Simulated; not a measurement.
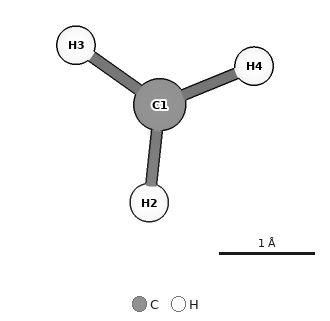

Fig. 1: The input geometry (ball-and-stick view, seen at a tilt; atoms are numbered from 1 in the order of the input). Bond lengths as drawn: C–H 1.09 Å.

CH3: single-point calculation

System: CH3, multiplicity 2.
Method: B3LYP/def2-TZVP, UKS.

The geometry was optimised with PBE0/def2-SVP.

Input file
```yaml
crystal:
  periodic: [false, false, false]
  atoms:
    - symbol: C
      position_ang: [-0.234943, 0.310346, -1.217224]
    - symbol: H
      position_ang: [-1.289647, 0.073955, -1.074172]
    - symbol: H
      position_ang: [0.457254, -0.464153, -1.548521]
    - symbol: H
      position_ang: [0.127436, 1.321402, -1.029622]
basis:
  gaussian:
    orbitals: def2-TZVP
magnetization:
  spin_polarized: true
  initial_magnetization: 1
hamiltonian:
  xc: {name: B3LYP}
```

Launch command:
```bash
dft run molecule.yaml --threads 1 --pin off --max-ram 3480MiB --events-out events.jsonl --progress --plain --runs-dir runs
```

Log
```
Functional definition: B3LYP
  name "B3LYP"
  parameter a0 = 0.2
  parameter ax = 0.72
  parameter ac = 0.81
  exchange = (1 - a0 - ax)*slater_x + ax*b88_x + a0*exact_x
  correlation = (1 - ac)*vwn_rpa_c + ac*lyp_c
312 factors; their error is unknown
mean field evaluation 1: about -1081.5696 eV, gradient 2.5e1 eV
mean field evaluation 2: about -1081.1004 eV, gradient 2.6e1 eV
mean field evaluation 4: about -1084.6129 eV, gradient 9.6e-2 eV
mean field evaluation 8: about -1084.6048 eV, gradient 1.4e-3 eV
mean field -1084.60483059 eV, -39.8584923525 hartree, gradient 8.1e-6 eV, S^2 0.753738; 0 other end points of the search recorded, 0 dependent functions left out
reference -1084.60500210 eV, -39.8584986553 hartree; 5, 4 occupied and 44, 45 virtual orbitals, 312 factors
Total energy: -1084.60500210 eV, -39.8584986553 hartree
```

Results in brief

| quantity | value |
| --- | --- |
| outcome | converged |
| total energy | −39.858499 hartree |
| basis functions | 49 |
| ⟨S²⟩ | 0.754 |
| SCF solution under orbital rotations | stable |
| hardware | 1 thread of AMD EPYC (Zen 5), 32 GiB of memory available, shared host |
| peak memory | 0.097 GiB |

The run behind this (4 atoms in its input) took 0.22 s of wall time on one thread of AMD EPYC 9R45 (Zen 5). The machine was shared with other jobs. The program was a development build.
